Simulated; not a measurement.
# CdS: single-point calculation

System: CdS (F-43m, 2 atoms in the cell).
Method: DFT, PBEsol, all-electron LAPW, scalar-relativistic, no spin polarisation.

Its volume is 0.68 times that of the source entry. It belongs to a series of runs on one base structure; here: volume scaled by 0.68, LAPW. Figures and captions count atoms from 1; the log counts them from 0 in places.

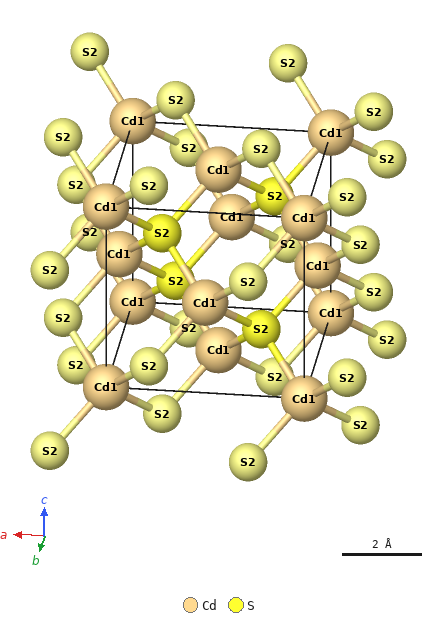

The structure as given in the input (ball-and-stick view of the cell 4 times as large as that of the calculation, set on its symmetry axes, seen at an oblique angle; neighbours outside the cell are drawn fainter; atoms are numbered from 1 in the order of the input). An atom can appear more than once, as a periodic image. Near neighbours in the periodic cell (some may lie outside the picture): Cd has 4 S at 2.22 Å; S has 4 Cd at 2.22 Å.

## The input
```yaml
crystal:
  lattice:
    - [0.0, 2.5608870325, 2.5608870325]
    - [2.5608870325, 0.0, 2.5608870325]
    - [2.5608870325, 2.5608870325, 0.0]
  atoms:
    - { symbol: Cd, position: [0.0, 0.0, 0.0] }
    - { symbol: S, position: [0.25, 0.25, 0.25] }
kpoints:
  mp_grid: { grid: [11, 11, 11] }
scf:
  occupations: { method: fermi_dirac, width: 0.08 }
hamiltonian:
  xc: pbesol
  pseudopotentials: { kind: all_electron, lapw: { basis_error: 0.001 } }
output:
  forces: true
  stress: true
  eigenvalues: true
  populations: true
```

Run on 1 thread of Arm Neoverse V1, 112 GiB of memory available, shared host.

Launched with:
```bash
dft run input.yaml --threads 1 --pin off --max-ram 2048MiB --backend cpu --events-out ev --progress --plain --runs-dir out
```

## What the program printed
```
Cd: projections on atomic orbitals take those of the free atom 1s2 2s2 2p6 3s2 3p6 3d10 4s2 4p6 4d10 5s2, of charge +0.00 (hamiltonian.pseudopotentials.projection_atoms)
S: projections on atomic orbitals take those of the free atom 1s2 2s2 2p6 3s2 3p4, of charge +0.00 (hamiltonian.pseudopotentials.projection_atoms)
LAPW: plane waves up to 9.423 Å⁻¹, error target 1.0e-3 eV per atom; small_component_spin mean_spin; S in spheres of 0.972 Å, 14 of its electrons in bands, Dirac shells []; Cd in spheres of 1.246 Å, 30 of its electrons in bands, Dirac shells [] (how accurate: hamiltonian.pseudopotentials.lapw.basis_error, Limitations)
Engine: dft, aarch64-unknown-linux-gnu
Pseudopotentials: kind: all_electron
Pseudopotential: Cd, LAPW, valence charge 30, lapw/all_electron/scalar/gaussian/Cd, Koelling and Harmon's equation, gaussian nucleus
Pseudopotential: S, LAPW, valence charge 14, lapw/all_electron/scalar/gaussian/S, Koelling and Harmon's equation, gaussian nucleus
Functional definition: PBEsol
  exchange = pbesol_x
  correlation = pbesol_c
Crystal: 2 atoms, lattice volume = 33.589 Å³
Basis set: ecut = 338.3153091444973 eV, 531 PW (Γ), exchange–correlation at level 2
Bands: 27, of which v1, the nominal top of the filled ones, is band 22 counted from 1 (21 counted from 0)
Symmetry: 24 space group operations
Space group: F-43m (ITA 216), of the structure as read, at distance tolerance 3.2e-5 Å
k-points: 56 of 1331 (time reversal used)
Non-local potential: Cd, projectors of the file, none
Non-local potential: S, projectors of the file, none
Initial density: superposition of atomic densities (chi_scale 0.1, normalization cell, long waves kept (reshape's long-wave potential 0.00 eV rms))
Initial wavefunctions: plane waves of lowest kinetic energy (no species holds an atomic orbital)
Functional: x = pbesol(κ = 0.804, μ = 0.12345679012345678), c = pbesol(β = 0.046)
iter 1 solved again at ethr=3.19e-3 eV; its pass at ethr=1.00e-1 eV (dr2=1.41e0 eV) is discarded
SCF iter   1: F=—  HF=-163010.513698 eV  |F-HF|=—  |Δ(HF+E_count)|=         —  Δρ=5.20e-2  dr2=1.41e0  ethr=3.19e-3  ⟨swp⟩=2.0  Hψ=9712  notcnv=0
preconditioner: auto → none  [insulator: Δε(μ)=1.851 eV  Ē_g=14.763 eV  σ=0.080 eV  W_gap=1.00  n_scr=14 (ndim 8)  ℏωp=27.2 eV  f_vac=0.069  D(μ)=0.00/eV (n_scr^D=0)  ε∞_Penn≈4.4]
iter 2 solved again at ethr=6.43e-5 eV; its pass at ethr=3.19e-3 eV (dr2=2.83e-2 eV) is discarded
SCF iter   2: F=—  HF=-163009.927594 eV  |F-HF|=—  |Δ(HF+E_count)|=   5.86e-1  Δρ=1.17e-2  dr2=2.83e-2  ethr=6.43e-5  ⟨swp⟩=2.0  Hψ=7557  notcnv=0
SCF iter   3: F=—  HF=-163009.872644 eV  |F-HF|=—  |Δ(HF+E_count)|=   5.49e-2  Δρ=6.44e-3  dr2=8.90e-3  ethr=6.42e-5  ⟨swp⟩=2.3  Hψ=4438  notcnv=0
SCF iter   4: F=—  HF=-163009.869698 eV  |F-HF|=—  |Δ(HF+E_count)|=         —  Δρ=2.27e-3  dr2=1.10e-3  ethr=2.02e-5  ⟨swp⟩=2.0  Hψ=4145  notcnv=0
the basis was enlarged: its passes take 2.2 MiB over the memory plan, 1 of 1 planned eigensolver slots
SCF iter   5: F=—  HF=-163009.869508 eV  |F-HF|=—  |Δ(HF+E_count)|=   1.89e-4  Δρ=2.76e-4  dr2=1.29e-5  ethr=2.50e-6  ⟨swp⟩=2.0  Hψ=4145  notcnv=0
SCF iter   6: F=—  HF=-163009.869517 eV  |F-HF|=—  |Δ(HF+E_count)|=   8.45e-6  Δρ=3.00e-5  dr2=1.86e-7  ethr=2.93e-8  ⟨swp⟩=3.0  Hψ=4255  notcnv=0
SCF iter   7: F=-163009.869517 eV  HF=-163009.869517 eV  |F-HF|=8.73e-10  |Δ(HF+E_count)|=   2.75e-7  Δρ=2.49e-6  dr2=1.21e-9  ethr=4.23e-10  ⟨swp⟩=3.0  Hψ=4379  notcnv=0
SCF 1 converged in 7 iterations: F = -163009.869517 eV  dr2 = 1.21e-9
```

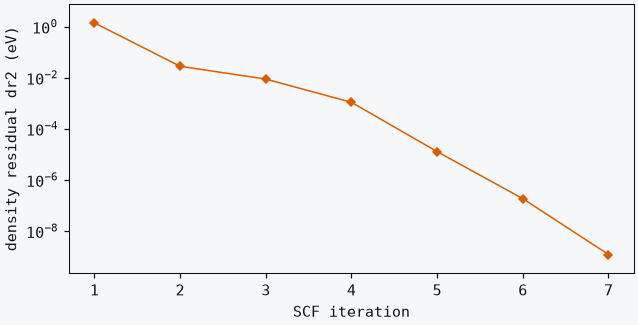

Convergence of the self-consistent field: density residual dr2 against the SCF iteration. The residual falls at every step.

```
SCF converged after 7 iterations
Free energy (F): -163009.869517 eV
Harris-Foulkes:  -163009.869517 eV  (|F-HF|=8.73e-10)
Internal energy: -163009.869517 eV  (E = F + TS)
E sigma→0 (E₀):  -163009.869517 eV
Entropy (-TS):   -0.000000 eV (-0.000 meV/atom)
Fermi energy:    15.952817 eV
--- Per-component energies (eV) ---
  E_band       = -5284.564072
  E_kinetic    = 170315.592078
  E_xc         = -4825.501325
  E_electrostatic = -328499.960270  (all electrons and nuclei)
  E_smearing   = -0.000000  (= −TS)
  E_closure    = 0.000000  (closes the sum)
  E_atoms      = -163005.034092  (free atoms, spherical and without spin; not in F)
  Σ components = -163009.869517   (vs F -163009.869517, Δ=0.00e0)
  Basis errors (estimates in eV, not in F): energy 4.5e-4 per atom: plane waves 4.1e-4 (2.4e-4 summed), levels above the bands 3.2e-54, relativity 2.2e-8, radial functions 4.4e-5, core shells 1.7e-7; eigenvalues (radial functions only) 1.0e-6; not estimated: angular momenta, meshes, grids; target (lapw.basis_error) 1.0e-3; muffin-tin radii S 0.972 Å, Cd 1.246 Å
--- Forces (eV/Å), atoms counted from 1 ---
  atom   1  Cd    -0.00000000     0.00000000    -0.00000000
  atom   2  S      0.00000000    -0.00000000     0.00000000
  max |Σ_I F_I| component: 4.63e-17 eV/Å
--- Stress (GPa, compression-positive) ---
       57.371203      -0.000000      -0.000000
       -0.000000      57.371203       0.000000
       -0.000000       0.000000      57.371203
  P = ⅓ Tr σ = 57.3712 GPa (573.712 kbar)
--- Band table (eV; the first three rows and the last of 56) ---
  k-point 0: bands = ["-375.1324", "-375.1324", "-375.1314", "-375.1314", "-375.1314", "-190.1235", "-135.1527", "-135.1527", "-135.1527", "-87.7474", "-48.8721", "-48.8721", "-48.8721", "-0.6468", "4.7870", "4.7870", "4.7870", "5.9995", "5.9995", "15.0820", "15.0820", "15.0820", "16.6657", "20.9229", "20.9229", "20.9229", "26.7124"]
  k-point 1: bands = ["-375.1324", "-375.1324", "-375.1314", "-375.1314", "-375.1314", "-190.1235", "-135.1527", "-135.1527", "-135.1527", "-87.7474", "-48.8726", "-48.8722", "-48.8722", "-0.5747", "4.8099", "4.8161", "4.8161", "5.9956", "5.9956", "14.2353", "14.9411", "14.9411", "17.2316", "20.8504", "21.1061", "21.1061", "26.1760"]
  k-point 2: bands = ["-375.1324", "-375.1324", "-375.1314", "-375.1314", "-375.1314", "-190.1235", "-135.1527", "-135.1527", "-135.1527", "-87.7473", "-48.8739", "-48.8724", "-48.8724", "-0.3790", "4.8900", "4.8900", "4.9101", "5.9935", "5.9935", "12.6972", "14.5876", "14.5876", "17.9190", "20.9078", "21.4930", "21.4930", "25.5985"]
  k-point 55: bands = ["-375.1324", "-375.1324", "-375.1314", "-375.1314", "-375.1314", "-190.1235", "-135.1527", "-135.1527", "-135.1527", "-87.7471", "-48.8768", "-48.8759", "-48.8744", "0.5339", "5.1713", "5.4206", "5.8647", "5.9744", "7.5440", "8.7245", "10.3365", "11.3759", "19.8339", "21.4891", "22.4452", "23.0669", "27.9183"]
--- Löwdin populations: 2 sites ---
  site symbol       q [e]
     0     Cd     46.6113
     1      S     17.1229
  spilling = 0.004153 (of n_electrons = 64.000000)
```

## File populations.tsv
```
# site	symbol	l	j	q
# orbitals = lowdin
# n_electrons = 64.000000
# spilling = 0.004153
# projection_atom_Cd: 1s2 2s2 2p6 3s2 3p6 3d10 4s2 4p6 4d10 5s2
# projection_atom_S: 1s2 2s2 2p6 3s2 3p4
0	Cd	0_1S	-	1.999998
0	Cd	0_2S	-	1.999937
0	Cd	0_3S	-	1.998969
0	Cd	0_4S	-	1.983410
0	Cd	0_5S	-	0.699308
0	Cd	1_2P	-	6.000000
0	Cd	1_3P	-	5.999986
0	Cd	1_4P	-	5.998780
0	Cd	2_3D	-	9.999997
0	Cd	2_4D	-	9.930961
1	S	0_1S	-	1.999945
1	S	0_2S	-	1.996339
1	S	0_3S	-	1.802142
1	S	1_2P	-	5.999511
1	S	1_3P	-	5.324938
```

## Key numbers

```tsv
quantity	value
outcome	converged
space group (tolerance 0.01 Å)	F-43m (216)
electrons in bands (core shells apart)	44
free energy	−163009.8695 eV
Fermi energy	15.953 eV
pressure	57.37 GPa
largest force (length of the vector)	under 0.001 eV/Å
wall time	35 s
peak memory	0.35 GiB
```

## Notes

The cell is under a pressure of 57 GPa at this level, so it is not at its equilibrium volume.
